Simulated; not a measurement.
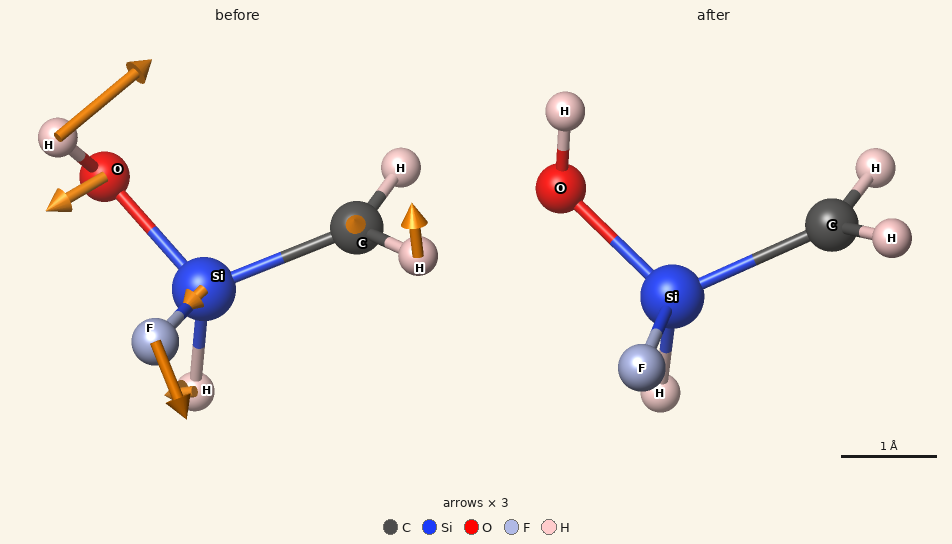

The structure of CH₄FOSi (multiplicity 2) (coarse preliminary run) before (left) and after (right) a relaxation, at one scale. The orange arrows give the displacements, magnified 3 times.

A ball-and-stick model, seen at a tilt.

The start comes from a force field.

These are results of UKS PBE-D4/def2-SVP, not measurements. Settings: force threshold 0.03 eV/Å; at most 200 steps.

Summarise the run.

Answer. After 9 accepted moves (10 points after the start) the energy has fallen by 0.394 eV. The largest force component goes from 2.7 to 0.019 eV/Å. The line search rejected the trial step at point 4 of the run, counted from 0. An H atom moves most after the best rigid fit: 0.47 Å. Largest moves by element: H 0.47 Å, F 0.30 Å, O 0.26 Å, Si 0.12 Å, C 0.08 Å. Near-neighbour distances that change, for instance: C–Si 1.740 → 1.849 Å, H–O 1.031 → 0.974 Å, O–Si 1.626 → 1.671 Å, C–H 1.136 → 1.104 Å. Among the angles between lasting bonds that change: O–Si–F 105.1° → 110.5°, O–Si–H 109.2° → 104.8°, Si–C–H 119.2° → 122.9°. Among other motions, groups turn about O–Si by about 50°. The run took about 50 core-seconds on a shared host.
